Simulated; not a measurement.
# Resistivity from frozen vibrations: Mo(100) with 4 thermally displaced layers, 2x2

How much do lattice vibrations at 180 K scatter the electrons of Mo? Layers with random displacements are laid between perfect leads, and the resistance is followed against their length.

Main program and level: unnamed code; plane-wave DFT, PBE, PAW files; ballistic transport by layer matching (Landauer), zero bias; PAW set soft_1.

## (1) The structure

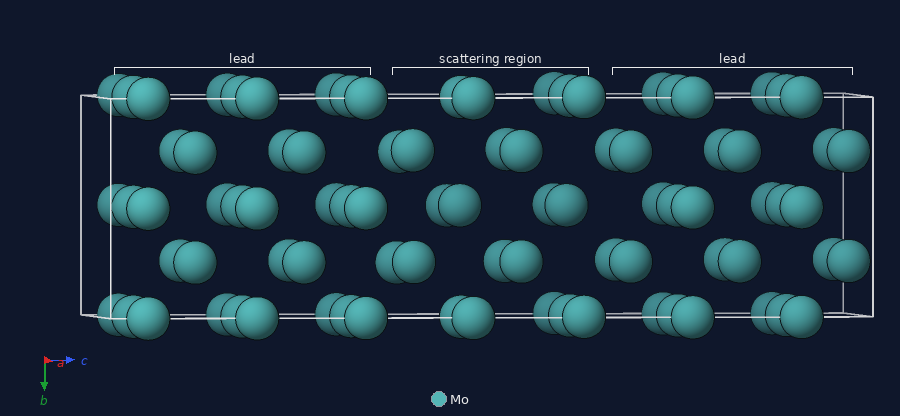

The cell as given, from the side, with the c axis across the page (molybdenum teal). Some periodic images of atoms are drawn too.

The cell holds 56 atoms: 56 Mo. Its edges and angles: a = 6.294 Å, b = 6.294 Å, c = 22.029 Å, α = 90.0°, β = 90.0°, γ = 90.0°. It derives from Mo. Regions: lead, 40 atoms (40 Mo); scattering region, 16 atoms (16 Mo). The structure is stacked along c, and the current runs across the ab planes.

## (2) With 4 displaced layers

Each atom of 4 layers is moved at random, by amounts drawn from a normal law 0.0396 Å wide in each direction from the Debye model (450 K) at 180 K. The layers about the cell's end stay perfect and serve as the lead. Disorder leaves little or no symmetry, which makes such runs dear. Energies from -0.05 to 0.05 eV in steps of 0.05 eV are too few for the program's thermal sum, so it prints no conductance; for a metal the transmission near the Fermi level serves, at a fraction of the cost.

File input.yaml:

```yaml
crystal:
  lattice:
    - [6.294, 0.0, 0.0]
    - [0.0, 6.294, 0.0]
    - [0.0, 0.0, 22.029]
  atoms:
    - { symbol: Mo, position: [0.0, 0.0, 0.0357142857] }
    - { symbol: Mo, position: [0.0, 0.5, 0.0357142857] }
    - { symbol: Mo, position: [0.5, 0.0, 0.0357142857] }
    - { symbol: Mo, position: [0.5, 0.5, 0.0357142857] }
    - { symbol: Mo, position: [0.25, 0.25, 0.1071428571] }
    - { symbol: Mo, position: [0.25, 0.75, 0.1071428571] }
    - { symbol: Mo, position: [0.75, 0.25, 0.1071428571] }
    - { symbol: Mo, position: [0.75, 0.75, 0.1071428571] }
    - { symbol: Mo, position: [0.0, 0.0, 0.1785714286] }
    - { symbol: Mo, position: [0.0, 0.5, 0.1785714286] }
    - { symbol: Mo, position: [0.5, 0.0, 0.1785714286] }
    - { symbol: Mo, position: [0.5, 0.5, 0.1785714286] }
    - { symbol: Mo, position: [0.25, 0.25, 0.25] }
    - { symbol: Mo, position: [0.25, 0.75, 0.25] }
    - { symbol: Mo, position: [0.75, 0.25, 0.25] }
    - { symbol: Mo, position: [0.75, 0.75, 0.25] }
    - { symbol: Mo, position: [0.0, 0.0, 0.3214285714] }
    - { symbol: Mo, position: [0.0, 0.5, 0.3214285714] }
    - { symbol: Mo, position: [0.5, 0.0, 0.3214285714] }
    - { symbol: Mo, position: [0.5, 0.5, 0.3214285714] }
    - { symbol: Mo, position: [0.2499570367, 0.2565837506, 0.394190594] }
    - { symbol: Mo, position: [0.2545561152, 0.7601875326, 0.3906894272] }
    - { symbol: Mo, position: [0.746054347, 0.2416885982, 0.3926633929] }
    - { symbol: Mo, position: [0.7562855737, 0.7498618742, 0.3937487854] }
    - { symbol: Mo, position: [0.9879748554, 0.0009255269, 0.4626549385] }
    - { symbol: Mo, position: [0.0111731548, 0.5055812556, 0.4659927408] }
    - { symbol: Mo, position: [0.4996358982, 0.0038569596, 0.4654686674] }
    - { symbol: Mo, position: [0.4978325519, 0.4968698615, 0.4640793412] }
    - { symbol: Mo, position: [0.2461896759, 0.2462596114, 0.5352047481] }
    - { symbol: Mo, position: [0.245415809, 0.7548227724, 0.5328443608] }
    - { symbol: Mo, position: [0.7551829684, 0.2460630884, 0.5347326304] }
    - { symbol: Mo, position: [0.7414986401, 0.7490922332, 0.5352689652] }
    - { symbol: Mo, position: [0.0012048994, 0.9966407691, 0.6073114402] }
    - { symbol: Mo, position: [0.0114519658, 0.5025739801, 0.6061113043] }
    - { symbol: Mo, position: [0.5059982566, 0.9991894088, 0.6082107036] }
    - { symbol: Mo, position: [0.5038562368, 0.4975388848, 0.6036720047] }
    - { symbol: Mo, position: [0.25, 0.25, 0.6785714286] }
    - { symbol: Mo, position: [0.25, 0.75, 0.6785714286] }
    - { symbol: Mo, position: [0.75, 0.25, 0.6785714286] }
    - { symbol: Mo, position: [0.75, 0.75, 0.6785714286] }
    - { symbol: Mo, position: [0.0, 0.0, 0.75] }
    - { symbol: Mo, position: [0.0, 0.5, 0.75] }
    - { symbol: Mo, position: [0.5, 0.0, 0.75] }
    - { symbol: Mo, position: [0.5, 0.5, 0.75] }
    - { symbol: Mo, position: [0.25, 0.25, 0.8214285714] }
    - { symbol: Mo, position: [0.25, 0.75, 0.8214285714] }
    - { symbol: Mo, position: [0.75, 0.25, 0.8214285714] }
    - { symbol: Mo, position: [0.75, 0.75, 0.8214285714] }
    - { symbol: Mo, position: [0.0, 0.0, 0.8928571429] }
    - { symbol: Mo, position: [0.0, 0.5, 0.8928571429] }
    - { symbol: Mo, position: [0.5, 0.0, 0.8928571429] }
    - { symbol: Mo, position: [0.5, 0.5, 0.8928571429] }
    - { symbol: Mo, position: [0.25, 0.25, 0.9642857143] }
    - { symbol: Mo, position: [0.25, 0.75, 0.9642857143] }
    - { symbol: Mo, position: [0.75, 0.25, 0.9642857143] }
    - { symbol: Mo, position: [0.75, 0.75, 0.9642857143] }
kpoints:
  mp_grid: { grid: [4, 4, 1] }
hamiltonian:
  xc: pbe
  pseudopotentials: { kind: paw, paw: { folder: soft_1 } }
scf:
  occupations: { method: fermi_dirac, width: 0.1 }
output:
  transmission: { leads: [[0, 4]], kmesh: [8, 8], e_range: [-0.05, 0.05], de: 0.05 }
  write_potential: true
  write_density: true
  volumetric_format: npy
  elf: true
```

Started as:

```console
$ dft run input.yaml --threads 4 --pin off --max-ram 15360MiB --backend cpu --events-out ev --progress --plain --runs-dir out
```

Numbers of over 12 decimals in the logs are rounded to 6 here.

The program printed:

```text
Engine: dft, aarch64-unknown-linux-gnu
Pseudopotentials: kind: paw
Pseudopotential: Mo, paw, valence charge 14, recommended cutoff 420 eV (normal), soft_1/Mo.paw
Functional definition: PBE
  parameter kappa = 0.804
  parameter beta = 0.066725
  exchange = pbe_x(kappa = kappa, mu = beta*pi^2/3)
  correlation = pbe_c(beta = beta)
Crystal: 56 atoms, lattice volume = 872.666 Å³
Basis set: ecut = 420 eV, 17109 PW (Γ)
Bands: 471, of which v1, the nominal top of the filled ones, is band 392 counted from 1 (391 counted from 0)
Symmetry: 1 space group operations
Space group: P1 (ITA 1), of the structure as read, at distance tolerance 9.6e-5 Å
k-points: 10 of 16 (time reversal used)
Non-local potential: Mo, projectors of the file, l = 0: 3, l = 1: 2, l = 2: 2, l = 3: 1
PAW form: soft (Blöchl's): semilocal exchange-correlation on the pseudo side does not see the compensation charge
PAW one-centre angular grid: Mo, 590 points (default); XC on 64 Gauss nodes
Initial density: superposition of atomic densities (chi_scale 0.1, normalization cell)
Initial wavefunctions: pseudopotential atomic-orbital guess
Functional: x = pbe(κ = 0.804, μ = 0.219515), c = pbe(β = 0.066725)
SCF iter   1: F=—  HF=-277573.450167 eV  |F-HF|=—  |Δ(HF+E_count)|=         —  Δρ=1.06e-1  dr2=9.88e1  ethr=3.10e-3  ⟨swp⟩=4.2  Hψ=16576  notcnv=0
preconditioner: auto → Kerker (q_TF=auto, 2.680 Å⁻¹)  [metal: Δε(μ)=0.007 eV  Ē_g=4.670 eV  σ=0.100 eV  W_gap=0.02  n_scr=286 (ndim 8)  ℏωp=23.0 eV  f_vac=0.000  D(μ)=36.84/eV (n_scr^D=302)]
SCF iter   2: F=—  HF=-277547.952908 eV  |F-HF|=—  |Δ(HF+E_count)|=    2.55e1  Δρ=5.92e-2  dr2=2.87e1  ethr=3.10e-3  ⟨swp⟩=2.1  Hψ=9334  notcnv=0
SCF iter   3: F=—  HF=-277538.943208 eV  |F-HF|=—  |Δ(HF+E_count)|=    9.01e0  Δρ=7.99e-3  dr2=2.20e-1  ethr=3.10e-3  ⟨swp⟩=2.2  Hψ=8630  notcnv=0
SCF iter   4: F=—  HF=-277539.000345 eV  |F-HF|=—  |Δ(HF+E_count)|=   5.71e-2  Δρ=9.20e-4  dr2=6.09e-3  ethr=2.80e-5  ⟨swp⟩=2.9  Hψ=8794  notcnv=0
SCF iter   5: F=—  HF=-277539.000637 eV  |F-HF|=—  |Δ(HF+E_count)|=   2.93e-4  Δρ=1.55e-4  dr2=7.79e-5  ethr=7.77e-7  ⟨swp⟩=2.0  Hψ=8019  notcnv=0
SCF iter   6: F=—  HF=-277538.999694 eV  |F-HF|=—  |Δ(HF+E_count)|=   9.43e-4  Δρ=2.48e-5  dr2=2.87e-6  ethr=9.93e-9  ⟨swp⟩=2.2  Hψ=8789  notcnv=0
SCF iter   7: F=—  HF=-277538.999695 eV  |F-HF|=—  |Δ(HF+E_count)|=   2.02e-7  Δρ=3.93e-6  dr2=1.21e-7  ethr=3.65e-10  ⟨swp⟩=3.0  Hψ=9735  notcnv=0
SCF iter   8: F=-277538.999695 eV  HF=-277538.999695 eV  |F-HF|=6.29e-9  |Δ(HF+E_count)|=   2.44e-9  Δρ=7.44e-7  dr2=8.93e-9  ethr=1.28e-11  ⟨swp⟩=6.5  Hψ=10700  notcnv=0
SCF 1 converged in 8 iterations: F = -277538.999695 eV  dr2 = 8.93e-9
  greatest PAW one-centre occupation: 0.999 electrons in one spin orbital (limit 2), on the Mo atom at site 24 (counted from 0), in its partial waves of l = 0
transmission: 147 of 1462 steps passed
transmission: 294 of 1462 steps passed
[...]
transmission: 1462 of 1462 steps passed
SCF converged after 8 iterations
Free energy (F): -277538.999695 eV
Harris-Foulkes:  -277538.999695 eV  (|F-HF|=6.29e-9)
Internal energy: -277537.568161 eV  (E = F + TS)
E sigma→0 (E₀):  -277538.283928 eV
Entropy (-TS):   -1.431533 eV (-25.563 meV/atom)
Fermi energy:    21.184652 eV
--- Per-component energies (eV) ---
  E_band       = -3032.091540
  E_kinetic    = 23664.867992
  E_local      = -43043.416192  (includes V_loc(G=0)·N_el)
  E_nonlocal   = 8293.186786
  E_hartree    = 14661.127408
  E_xc         = -9881.759460
  E_vxc        = -12321.191280  (∫ρ·V_xc dr)
  E_paw        = -179862.115790  (= ΣΔE_a)
  E_vpaw       = -8947.793302  (= ΣTr[D̂ρ^β])
  E_aug_tail   = 0.002640  (compensation charges beyond the density's cutoff)
  E_ewald      = -91369.461545
  E_smearing   = -1.431533  (= −TS)
  E_closure    = -0.000000  (closes the sum)
  Σ components = -277538.999695   (vs F -277538.999695, Δ=0.00e0)
--- Band table (eV; the first three rows and the last of 10) ---
  k-point 0: bands = [... 388 lower, 21.1443, 21.1625, 21.1702, 21.1733, 21.1822, 21.1884, 21.2106, 21.2410, ... 75 higher]
  k-point 1: bands = [... 388 lower, 21.1770, 21.1820, 21.1932, 21.2435, 21.2570, 21.2725, 21.2888, 21.3074, ... 75 higher]
  k-point 2: bands = [... 388 lower, 21.1873, 21.2266, 21.2514, 21.2642, 21.2764, 21.3055, 21.3490, 21.3529, ... 75 higher]
  k-point 9: bands = [... 388 lower, 20.3447, 20.3631, 20.4011, 20.4204, 21.4477, 21.4597, 21.4626, 21.4870, ... 75 higher]
--- Transmission ---
  basis      : 349 plane waves across, 43 finite elements along
  points     : 34, standing for a mesh of 8 x 8
  energies   : 3 from -0.050000 to 0.050000 eV about the Fermi level, 0.050000 eV apart; the leads are filled to 0.000000 eV, and channels, transmission and decay are at 0.000000 eV
  crystal 0  : Mo4, at the sites [0, 4], period 1.5735 Å, over 15.73 Å; its Hamiltonian steps by up to 0.9 meV
    offset         : up to 0.0000 Å between an atom of the period and one for which it stands
    channels       : 6.781250e0 a spin
    conductance    : none, the energies end too early or step too widely for 300 K: set another output.transmission.e_range or a lower de, or, where they end at an eighth of basis.ecutwfc, a higher one
    slowest decay  : 0.0512 /Å at (0.5000, 0.3750)
  junction   : crystal 0 to crystal 0, 0.70 to 21.15 Å
    transmission   : 6.465153e0 a spin
    conductance    : none, the energies end too early or step too widely for 300 K: set another output.transmission.e_range or a lower de, or, where they end at an eighth of basis.ecutwfc, a higher one
```

Elapsed: 15 min, on 4 threads of Arm Neoverse V1, shared host; peak memory 7.7 GiB; 57 min of CPU time.

Numbers from this step:

```yaml
free_energy: -277538.9997 eV
energy_at_zero_smearing: -277538.2839 eV
fermi_energy: 21.18 eV
cell_area: 39.61 Å²
transmission_per_spin_nearest_the_fermi_level: 6.465
open_channels_per_spin_nearest_the_fermi_level: 6.781
step_of_the_lead_s_potential: 0.9 meV
```

Per spin. The transmission, zone mean by energy, zero at the Fermi level:

```tsv
energy (eV)	transmission, zone mean
-0.0500	6.26
0.0000	6.47
0.0500	6.57
```

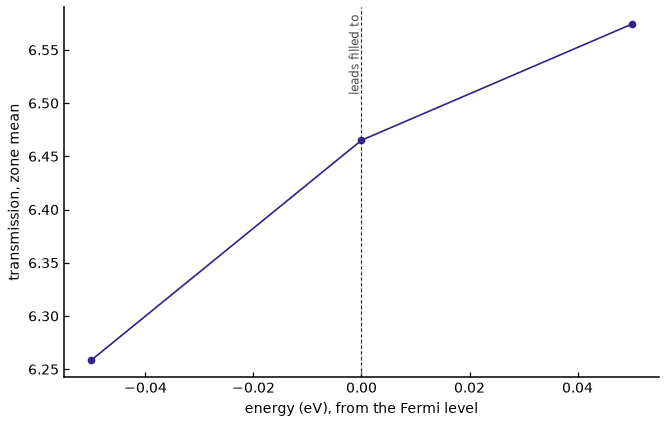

Transmission, zone mean against energy.

Per spin. The open channels, zone mean, lead by energy, zero at the Fermi level:

```tsv
energy (eV)	open channels, zone mean, lead
-0.0500	6.59
0.0000	6.78
0.0500	6.91
```

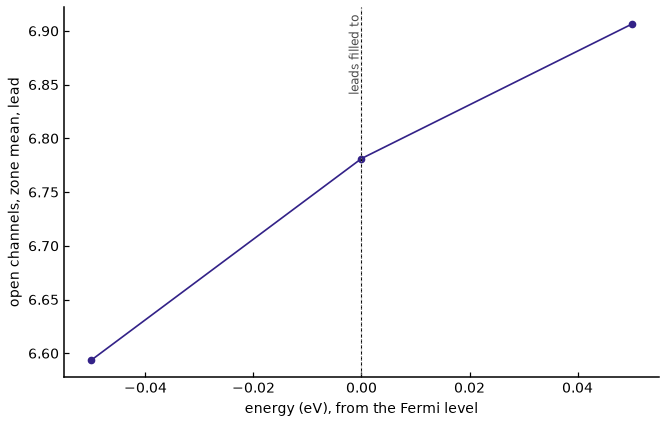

Open channels, zone mean, lead, plotted against energy.

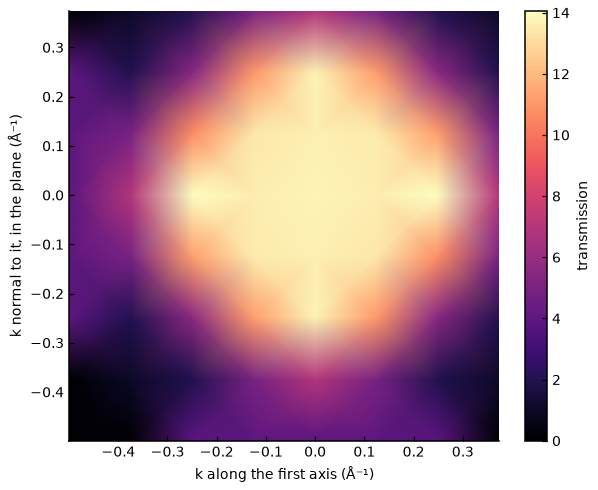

Transmission over k1 and k2. At 0.0000 eV from the Fermi level.

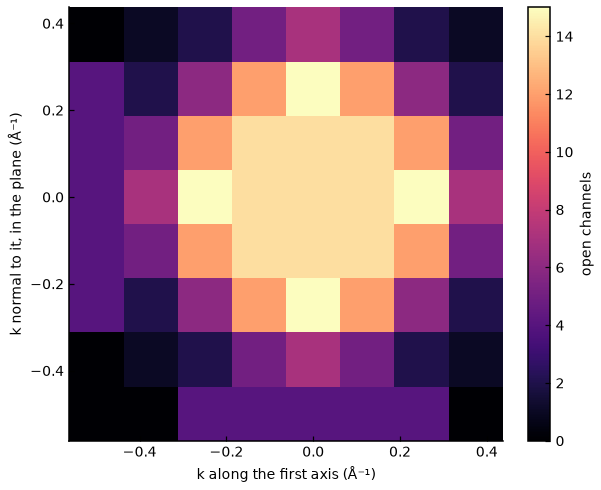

Open channels over k1 and k2. At 0.0000 eV from the Fermi level.

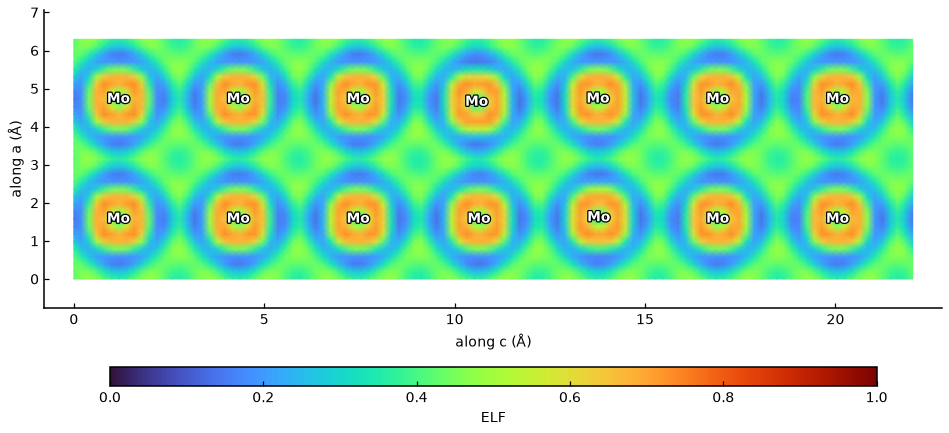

ELF in the ca plane at fractional y = 0.000, with atoms of Mo within 0.2 Å of it. It is the smooth field of the valence electrons, not physical close to the nuclei. The map starts off the cell's origin, so that atoms lie inside it.

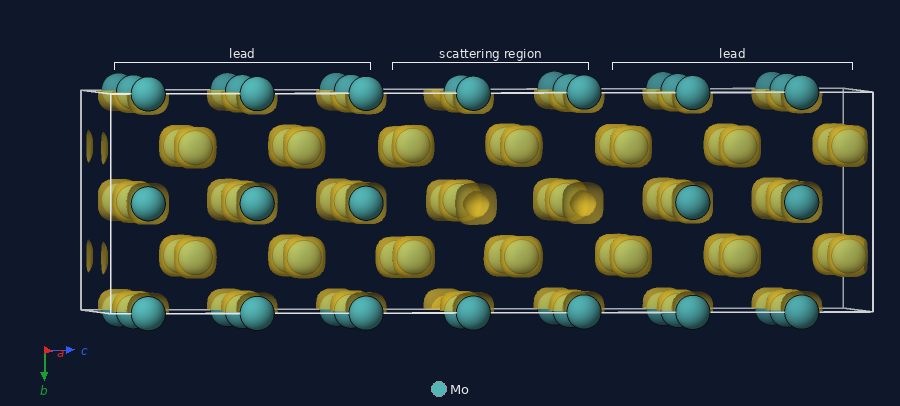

Surface of ELF = 0.67.

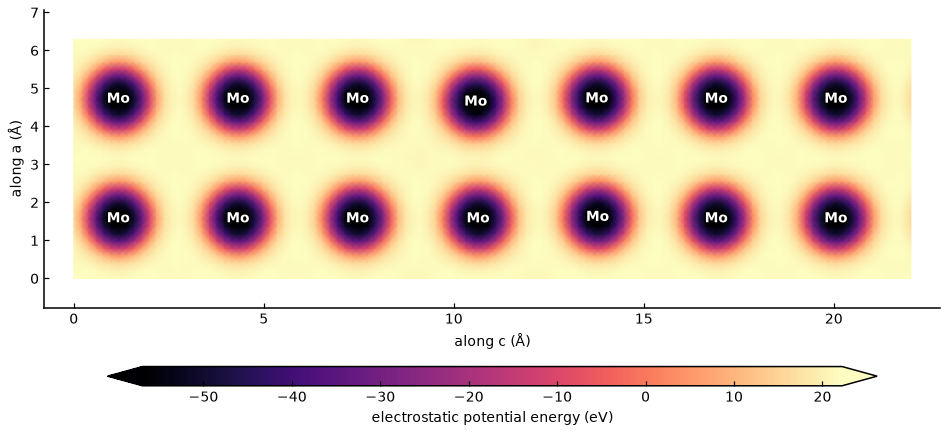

Electrostatic potential energy in the ca plane at fractional y = 0.000, with atoms of Mo within 0.2 Å of it. With pseudopotentials it is smooth inside the atoms' cores, unlike the true potential. The map starts off the cell's origin, so that atoms lie inside it.

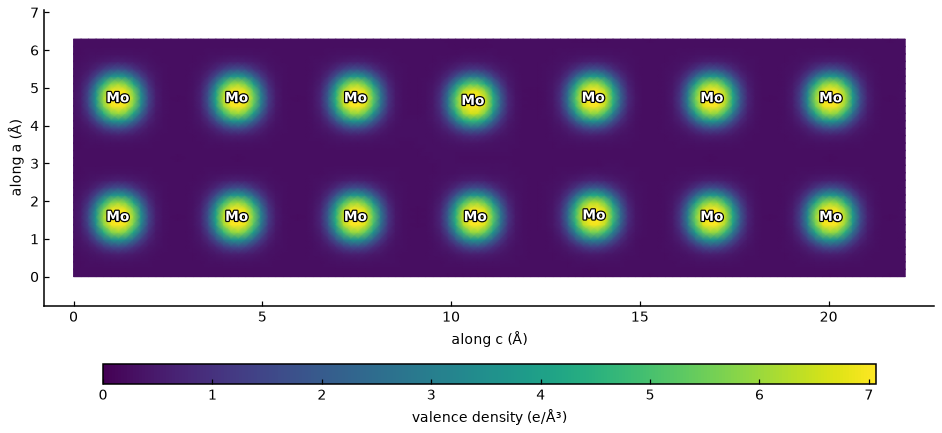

Valence density in the ca plane at fractional y = 0.000, with atoms of Mo within 0.2 Å of it. It is the smooth field of the valence electrons, not physical close to the nuclei. The map starts off the cell's origin, so that atoms lie inside it.

Over the solved energies the transmission per spin lies between 6.26 and 6.57, out of 6.76 channels of the lead on average (up to 6.91).

[end of part 1 of 3]

[Logs are printed without paths, hosts, clocks, repeated set-up lines and the standing remarks that a program may print on its own settings, such as how far it seeks lower states.]

[Hosts, paths, dates, database ids (printed as entryN), source tags and the programs' standing remarks are cut or masked in the printed files.]
